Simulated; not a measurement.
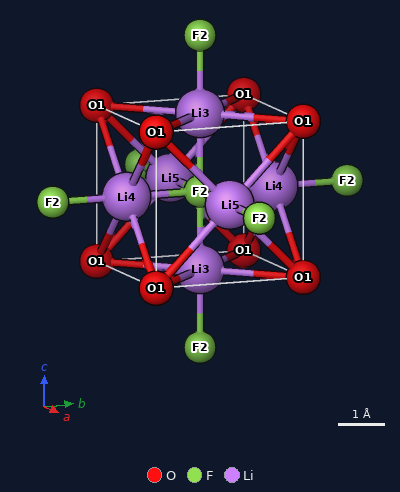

Figure 1. The structure (ball-and-stick view of the cell of the calculation, seen slightly off an axis; bonded neighbours outside the cell are drawn too; atoms are numbered from 1 in the order of the input). An atom can appear more than once, as a periodic image.

## Single-point calculation of Li3OF

The run: single-point calculation of Li3OF (5 atoms in the cell). Method and program: DFT PBEsol, scalar-relativistic, plane waves, PAW, no spin polarisation.

Figures and captions count atoms from 1; the log counts them from 0 in places.

The input
```yaml
crystal:
  lattice:
    - [3.4875244637, 0.0, 0.0]
    - [0.0, 3.4875244637, 0.0]
    - [0.0, 0.0, 3.4875244637]
  atoms:
    - { symbol: O, position: [0.0, 0.0, 0.0] }
    - { symbol: F, position: [0.5, 0.5, 0.5] }
    - { symbol: Li, position: [0.5, 0.5, 0.0] }
    - { symbol: Li, position: [0.5, 0.0, 0.5] }
    - { symbol: Li, position: [0.0, 0.5, 0.5] }
basis:
  ecutwfc: 420
kpoints:
  mp_grid: { grid: [6, 6, 6] }
hamiltonian:
  xc: pbesol
scf:
  occupations: { method: gaussian, width: 0.05 }
output:
  forces: true
  stress: true
  eigenvalues: true
```

Launched with:
```bash
dft run input.yaml --threads 1 --pin off --max-ram 1228MiB --backend cpu --events-out ev --progress --plain --runs-dir out
```

Output
```
Engine: dft, aarch64-unknown-linux-gnu
Pseudopotentials: kind: paw
Pseudopotential: O, paw, valence charge 6, recommended cutoff 420 eV (normal), O.paw
Pseudopotential: F, paw, valence charge 7, recommended cutoff 420 eV (normal), F.paw
Pseudopotential: Li, paw, valence charge 3, recommended cutoff 420 eV (normal), Li.paw
Functional definition: PBEsol
  exchange = pbesol_x
  correlation = pbesol_c
Crystal: 5 atoms, lattice volume = 42.418 Å³
Basis set: ecut = 420 eV, 799 PW (Γ), exchange–correlation on 48×48×48 points (8 copies of the dense FFT grid, shifted against one another)
Bands: 16, of which v1, the nominal top of the filled ones, is band 11 counted from 1 (10 counted from 0)
Symmetry: 48 space group operations
Space group: Pm-3m (ITA 221), of the structure as read, at distance tolerance 3.5e-5 Å
k-points: 20 of 216
Non-local potential: O, projectors of the file, l = 0: 2, l = 1: 2, l = 2: 1
Non-local potential: F, projectors of the file, l = 0: 2, l = 1: 2, l = 2: 1
Non-local potential: Li, projectors of the file, l = 0: 3, l = 1: 2, l = 2: 1
PAW form: soft (Blöchl's): semilocal exchange-correlation on the pseudo side does not see the compensation charge
PAW frozen core: O, regenerated for the run's functional, and the local potential with it (the file was generated under x = pbe(κ = 0.804, μ = 0.2195149727645171), c = pbe(β = 0.06672455060314922))
PAW frozen core: F, regenerated for the run's functional, and the local potential with it (the file was generated under x = pbe(κ = 0.804, μ = 0.2195149727645171), c = pbe(β = 0.06672455060314922))
PAW one-centre angular grid: O, 110 points (default); XC on 64 Gauss nodes
PAW one-centre angular grid: F, 110 points (default); XC on 64 Gauss nodes
PAW one-centre angular grid: Li, 110 points (default); XC on 64 Gauss nodes
Initial density: superposition of atomic densities (neutral atoms: chi_scale 0, normalization atom), corrected by the library's trained network
Initial wavefunctions: pseudopotential atomic-orbital guess
Functional: x = pbesol(κ = 0.804, μ = 0.12345679012345678), c = pbesol(β = 0.046)
SCF iter   1: F=—  HF=-1974.500878 eV  |F-HF|=—  |Δ(HF+E_count)|=         —  Δρ=1.84e-2  dr2=1.48e-1  ethr=1.77e-3  ⟨swp⟩=5.5  Hψ=1502  notcnv=0
preconditioner: auto → none  [insulator: Δε(μ)=3.974 eV  Ē_g=14.301 eV  σ=0.050 eV  W_gap=1.00  n_scr=6 (ndim 8)  ℏωp=21.3 eV  f_vac=0.000  D(μ)=0.00/eV (n_scr^D=0)  ε∞_Penn≈3.2]
SCF iter   2: F=—  HF=-1974.470469 eV  |F-HF|=—  |Δ(HF+E_count)|=   3.04e-2  Δρ=5.88e-3  dr2=2.14e-2  ethr=6.73e-4  ⟨swp⟩=2.0  Hψ=549  notcnv=0  defer=17
SCF iter   3: F=—  HF=-1974.465444 eV  |F-HF|=—  |Δ(HF+E_count)|=   5.02e-3  Δρ=9.88e-4  dr2=5.48e-4  ethr=9.72e-5  ⟨swp⟩=2.0  Hψ=396  notcnv=0
automatic band count: iteration 3 solves 15 bands in place of 16: the levels show a gap, and the empty bands left out lie too high to hold charge; the band table lists the bands solved (type scf.n_extra_bands for more)
SCF iter   4: F=—  HF=-1974.465275 eV  |F-HF|=—  |Δ(HF+E_count)|=   1.69e-4  Δρ=1.93e-4  dr2=1.41e-5  ethr=2.49e-6  ⟨swp⟩=2.6  Hψ=461  notcnv=0
SCF iter   5: F=—  HF=-1974.465508 eV  |F-HF|=—  |Δ(HF+E_count)|=   2.33e-4  Δρ=2.94e-5  dr2=1.94e-7  ethr=6.40e-8  ⟨swp⟩=2.0  Hψ=479  notcnv=0
SCF iter   6: F=-1974.465508 eV  HF=-1974.465508 eV  |F-HF|=5.94e-9  |Δ(HF+E_count)|=   1.96e-7  Δρ=5.24e-6  dr2=8.56e-9  ethr=4.55e-10  ⟨swp⟩=4.5  Hψ=1196  notcnv=0
SCF 1 converged in 6 iterations: F = -1974.465508 eV  dr2 = 8.56e-9
  greatest PAW one-centre occupation: 1.000 electrons in one spin orbital (limit 2), on the Li atom at site 3 (counted from 0), in its partial waves of l = 0
SCF converged after 6 iterations
Free energy (F): -1974.465508 eV
Harris-Foulkes:  -1974.465508 eV  (|F-HF|=5.94e-9)
Internal energy: -1974.465508 eV  (E = F + TS)
E sigma→0 (E₀):  -1974.465508 eV
Fermi energy:    6.095717 eV
--- Per-component energies (eV) ---
  E_band       = -306.256905
  E_kinetic    = 450.123388
  E_local      = -1281.428074  (includes V_loc(G=0)·N_el)
  E_nonlocal   = 23.420098
  E_hartree    = 438.838255
  E_xc         = -185.621811
  E_vxc        = -239.301130  (∫ρ·V_xc dr)
  E_paw        = -405.004010  (= ΣΔE_a)
  E_vpaw       = -136.752952  (= ΣTr[D̂ρ^β])
  E_aug_tail   = 0.004469  (compensation charges beyond the density's cutoff)
  E_ewald      = -1014.875554
  E_core_change = 0.077731  (= ΣΔE_core)
  E_smearing   = -0.000000  (= −TS)
  E_closure    = 0.000000  (closes the sum)
  Σ components = -1974.465508   (vs F -1974.465508, Δ=0.00e0)
--- Forces (eV/Å), atoms counted from 1 ---
  atom   1  O      0.00000000     0.00000000     0.00000000
  atom   2  F      0.00000000     0.00000000     0.00000000
  atom   3  Li    -0.00000000    -0.00000000     0.00000000
  atom   4  Li     0.00000000    -0.00000000     0.00000000
  atom   5  Li     0.00000000     0.00000000     0.00000000
  max |Σ_I F_I| component: 2.76e-29 eV/Å
--- Stress (GPa, compression-positive) ---
        1.649094       0.000000       0.000000
       -0.000000       1.649094      -0.000000
        0.000000       0.000000       1.649094
  P = ⅓ Tr σ = 1.6491 GPa (16.491 kbar)
--- Band table (eV; the first three rows and the last of 20) ---
  k-point 0: bands = ["-40.4022", "-40.1546", "-40.1546", "-21.0953", "-10.9660", "-3.4875", "-3.4875", "-3.4875", "3.6609", "3.6609", "3.6609", "8.2232", "14.3834", "14.3834", "15.3080"]
  k-point 1: bands = ["-40.3867", "-40.1674", "-40.1543", "-21.1281", "-10.9575", "-3.4527", "-3.4527", "-3.3368", "3.2484", "3.6654", "3.6654", "8.5998", "13.8328", "13.9616", "15.2005"]
  k-point 2: bands = ["-40.3478", "-40.2006", "-40.1538", "-21.1931", "-10.9392", "-3.3813", "-3.3813", "-3.0249", "2.5563", "3.6732", "3.6732", "9.2760", "13.1646", "13.3198", "14.9802"]
  k-point 19: bands = ["-40.2237", "-40.2237", "-40.2237", "-21.4928", "-10.6249", "-2.7330", "-2.7330", "-2.7330", "2.0446", "2.0446", "2.0446", "12.1873", "12.1873", "12.1873", "14.6251"]
```

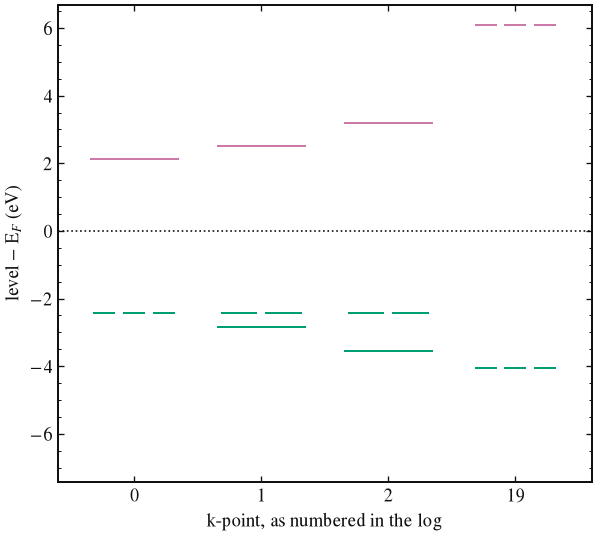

Figure 2. Kohn–Sham levels near the Fermi level (dotted) at the few k-points that the log prints; levels within 0.02 eV of each other stand side by side. Among these points the highest filled and lowest empty levels are 4.55 eV apart; the gap on the full mesh, 4.26 eV, has an edge at a point that isn't printed.

Key numbers

- outcome: converged
- space group (tolerance 0.01 Å): Pm-3m (221)
- electrons treated: 22
- free energy: −1974.4655 eV
- Fermi energy: 6.096 eV
- gap on the k-point mesh: 4.26 eV
- pressure: 1.65 GPa
- largest force (length of the vector): under 0.001 eV/Å
- hardware: 1 thread of Arm Neoverse N1, 54 GiB of memory available, shared host
- wall time: 1.8 s
- peak memory: 0.27 GiB
